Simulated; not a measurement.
# V(100) / 3 layers Mo(100) / V(100): conductance against the span of the transmission's k-mesh, part 2 of 2

A convergence study of V(100) / 3 layers Mo(100) / V(100) over the span of the transmission's k-mesh.

unnamed code; plane-wave DFT, PBE, PAW files; ballistic transport by layer matching (Landauer), zero bias.

So far, transmission per spin nearest the Fermi level: step 4 (rung 3) 1.35; step 5 (rung 4) 1.38. Also lead conductance per cell (G₀): step 4 2.43; step 5 2.50.

### Step 6. Rung 5

This rung of a ladder sets the span of the transmission's k-mesh to 100 Å.

input.yaml reads:

```yaml
crystal:
  lattice:
    - [3.026, 0.0, 0.0]
    - [0.0, 3.026, 0.0]
    - [0.0, 0.0, 21.7485630105]
  atoms:
    - { symbol: V, position: [0.0, 0.0, 0.0347839073] }
    - { symbol: V, position: [0.5, 0.5, 0.1043517219] }
    - { symbol: V, position: [0.0, 0.0, 0.1739195366] }
    - { symbol: V, position: [0.5, 0.5, 0.2434873512] }
    - { symbol: V, position: [0.0, 0.0, 0.3130551658] }
    - { symbol: Mo, position: [0.5, 0.5, 0.3869647463] }
    - { symbol: Mo, position: [0.0, 0.0, 0.4652160927] }
    - { symbol: Mo, position: [0.5, 0.5, 0.543467439] }
    - { symbol: V, position: [0.0, 0.0, 0.6173770195] }
    - { symbol: V, position: [0.5, 0.5, 0.6869448342] }
    - { symbol: V, position: [0.0, 0.0, 0.7565126488] }
    - { symbol: V, position: [0.5, 0.5, 0.8260804634] }
    - { symbol: V, position: [0.0, 0.0, 0.8956482781] }
    - { symbol: V, position: [0.5, 0.5, 0.9652160927] }
kpoints:
  mp_grid: { grid: [10, 10, 2] }
hamiltonian:
  xc: pbe
scf:
  occupations: { method: fermi_dirac, width: 0.1 }
output:
  transmission:
    leads: [[0, 1]]
    kmesh: [34, 34]
    e_range: [-0.27, 0.27]
    de: 0.036
```

The run is started by

```sh
> dft run input.yaml --threads 4 --pin off --max-ram 8192MiB --backend cpu --events-out ev --progress --plain --runs-dir out
```

Numbers of over 12 decimals in the logs are rounded to 6 here.

Output:

```text
[...]
Crystal: 14 atoms, lattice volume = 199.145 Å³
Basis set: ecut = 420 eV, 3841 PW (Γ)
Bands: 111, of which v1, the nominal top of the filled ones, is band 93 counted from 1 (92 counted from 0)
Symmetry: 16 space group operations
[...]
k-points: 42 of 200
[...]
--- Transmission ---
  basis      : 81 plane waves across, 30 finite elements along
  points     : 171, standing for a mesh of 34 x 34
[...]
filled         : 18.0 meV over the level at which it is neutral
    channels       : 2.438581e0 a spin
[...]
slowest decay  : 0.0271 /Å at (0.3235, 0.2941)
  junction   : crystal 0 to crystal 0, -0.70 to 19.54 Å
    transmission   : 1.353502e0 a spin
[...]
resistance     : 3.9124e-4 Ω µm² beyond half of each lead's own
[key lines of the parts left out:]
SCF converged after 8 iterations
Free energy (F): -46905.048883 eV
Fermi energy:    17.146470 eV
```

Wall time 2.9 min (4 threads of Arm Neoverse V1, shared host); peak memory 1.2 GiB; 10 min of CPU time.

This step gave:

```
ballistic conductance of the lead                                          : 2.10e15 S/m²
estimated errors of the lead's conductance                                 : 0, 1.8, 1.8 % (band edges, k-mesh, distance from neutral)
lead conductance per cell                                                  : 2.487 G₀
junction conductance per cell                                              : 1.364 G₀
estimated errors of the junction's conductance                             : 0.1, 0.4, 2.1, 0.3, 1 % (energy step, band edges, k-mesh, leads' steps, distance from neutral)
area resistance that the stack adds (contact term taken off, spin by spin) : 0.3912 fΩ m²
```

Per spin. Table of transmission, zone mean by energy, zero at the Fermi level:

```csv
energy (eV),"transmission, zone mean"
-0.270,1.33
-0.234,1.41
-0.198,1.43
-0.162,1.43
-0.126,1.42
-0.090,1.42
-0.054,1.40
-0.018,1.39
0.018,1.35
0.054,1.31
0.090,1.27
0.126,1.25
0.162,1.21
0.198,1.17
0.234,1.12
0.270,1.06
```

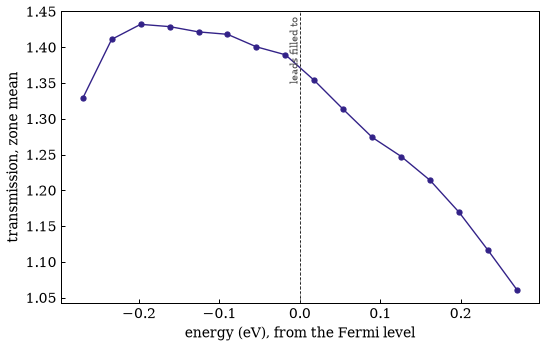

Transmission, zone mean, plotted against energy.

The conductance of the junction is 1.2e15 S/m², 0.30 % over the 1.2e15 S/m² of the last finished run, within the error estimates, leads' steps apart, of 6.5 and 2.1 %.

### Step 7. Rung 6

This rung of a ladder sets the span of the transmission's k-mesh to 150 Å.

Edit input.yaml of step 6 so:

```diff
@@ -29,3 +29,3 @@
     leads: [[0, 1]]
-    kmesh: [34, 34]
+    kmesh: [50, 50]
     e_range: [-0.27, 0.27]
```

Output:

```text
[...]
Crystal: 14 atoms, lattice volume = 199.145 Å³
Basis set: ecut = 420 eV, 3841 PW (Γ)
Bands: 111, of which v1, the nominal top of the filled ones, is band 93 counted from 1 (92 counted from 0)
Symmetry: 16 space group operations
[...]
k-points: 42 of 200
[...]
--- Transmission ---
  basis      : 81 plane waves across, 30 finite elements along
  points     : 351, standing for a mesh of 50 x 50
[...]
filled         : 18.0 meV over the level at which it is neutral
    channels       : 2.425200e0 a spin
[...]
slowest decay  : 0.0193 /Å at (0.4400, 0.2400)
  junction   : crystal 0 to crystal 0, -0.70 to 19.54 Å
    transmission   : 1.353935e0 a spin
[...]
resistance     : 3.9197e-4 Ω µm² beyond half of each lead's own
[key lines of the parts left out:]
SCF converged after 8 iterations
Free energy (F): -46905.048883 eV
Fermi energy:    17.146470 eV
```

Wall time 5.7 min (4 threads); peak memory 1.2 GiB.

Numbers from this step:

```
estimated errors of the lead's conductance                                 : 0, 0.7, 1.9 % (band edges, k-mesh, distance from neutral)
lead conductance per cell                                                  : 2.486 G₀
junction conductance per cell                                              : 1.362 G₀
estimated errors of the junction's conductance                             : 0.2, 0.4, 0.9, 0.3, 0.9 % (energy step, band edges, k-mesh, leads' steps, distance from neutral)
area resistance that the stack adds (contact term taken off, spin by spin) : 0.3920 fΩ m²
```

Per spin. Table of transmission, zone mean by energy, zero at the Fermi level:

```
energy (eV)  transmission, zone mean
     -0.270                     1.33
     -0.234                     1.41
     -0.198                     1.43
     -0.162                     1.43
     -0.126                     1.42
     -0.090                     1.41
     -0.054                     1.40
     -0.018                     1.38
      0.018                     1.35
      0.054                     1.33
      0.090                     1.28
      0.126                     1.25
      0.162                     1.21
      0.198                     1.16
      0.234                     1.11
      0.270                     1.06
```

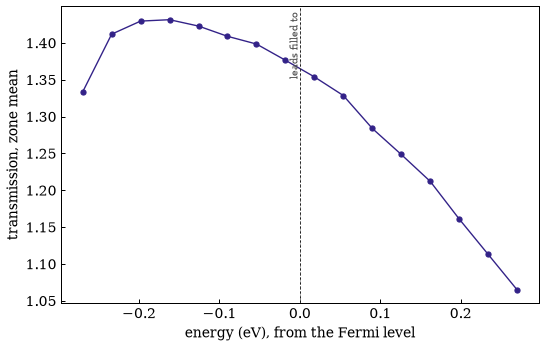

Transmission, zone mean, plotted against energy.

The conductance of the junction is 1.2e15 S/m², 0.12 % under the 1.2e15 S/m² of the last finished run, within the error estimates, leads' steps apart, of 2.1 and 0.9 %.

### Step 8. Cost and result by level

Times are for 4 threads of Arm Neoverse V1, shared host. The runs compared:

```csv
no.,rung (Å),conductance of the junction (S/m²),"area resistance that the stack adds (contact term taken off, spin by spin) (fΩ m²)",time,memory (GiB)
1,35,1.13e15,0.4017,41 s,1.2
2,60,1.15e15,0.3970,74 s,1.2
3,100,1.15e15,0.3912,2.9 min,1.2
4,150,1.15e15,0.3920,5.7 min,1.2
```

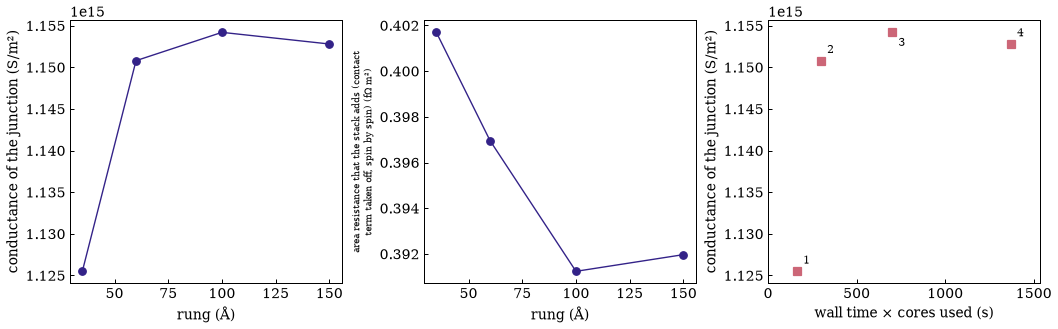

The series as plots; the last panel sets the first result against cost, with the runs numbered as in the table.

The runs together. The transmission, zone mean by energy, zero at the Fermi level:

| energy (eV) | 35 | 60 | 100 | 150 |
| --- | --- | --- | --- | --- |
| -0.270 | 1.31 | 1.34 | 1.33 | 1.33 |
| -0.234 | 1.45 | 1.41 | 1.41 | 1.41 |
| -0.198 | 1.48 | 1.44 | 1.43 | 1.43 |
| -0.162 | 1.44 | 1.41 | 1.43 | 1.43 |
| -0.126 | 1.40 | 1.43 | 1.42 | 1.42 |
| -0.090 | 1.38 | 1.42 | 1.42 | 1.41 |
| -0.054 | 1.37 | 1.40 | 1.40 | 1.40 |
| -0.018 | 1.35 | 1.38 | 1.39 | 1.38 |
| 0.018 | 1.32 | 1.34 | 1.35 | 1.35 |
| 0.054 | 1.29 | 1.32 | 1.31 | 1.33 |
| 0.090 | 1.26 | 1.25 | 1.27 | 1.28 |
| 0.126 | 1.24 | 1.25 | 1.25 | 1.25 |
| 0.162 | 1.22 | 1.23 | 1.21 | 1.21 |
| 0.198 | 1.18 | 1.18 | 1.17 | 1.16 |
| 0.234 | 1.13 | 1.14 | 1.12 | 1.11 |
| 0.270 | 1.10 | 1.07 | 1.06 | 1.06 |

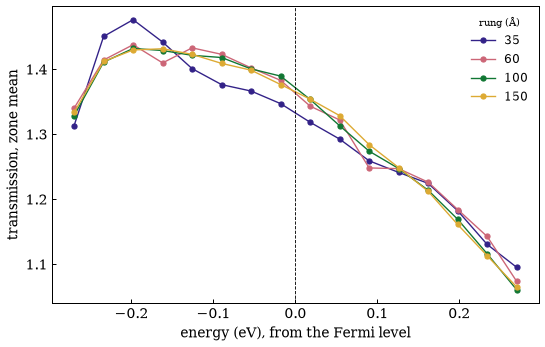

Transmission, zone mean, plotted against energy.

### Step 9. Summary of results

```
conductance, span of the transmission's k-mesh 35  : 1.125×10¹⁵ S/m²
conductance, span of the transmission's k-mesh 60  : 1.151×10¹⁵ S/m²
conductance, span of the transmission's k-mesh 100 : 1.154×10¹⁵ S/m²
conductance, span of the transmission's k-mesh 150 : 1.153×10¹⁵ S/m²
```

What this shows: Over the ladder the conductance spans 14 %. Distance from the last rung (150, 5.7 min): 10: 12 % in 20 s; 20: 0.17 % in 28 s; 35: 2.4 % in 41 s; 60: 0.17 % in 74 s; 100: 0.12 % in 2.9 min. From 60 on, every rung lies within 2 % of the last, at 22 % of its time. The area resistance, a difference of two terms and so more sensitive, spans 0.391 to 0.402 fΩ m² over the rungs at advised settings. The last rung is a reference, not a proven limit, and errors from the settings that all rungs share don't show in this ladder. Among the rungs at advised settings, the program's error estimates for the conductances, leads' steps apart, run from 0.9 to 19 %. Mo(100) is compressed by 3.8 % in plane to fit V(100), at its own atomic volume.

[Logs are printed without paths, hosts, clocks, repeated set-up lines and the standing remarks that a program may print on its own settings, such as how far it seeks lower states.]

[Hosts, paths, dates, database ids (printed as entryN), source tags and the programs' standing remarks are cut or masked in the printed files.]
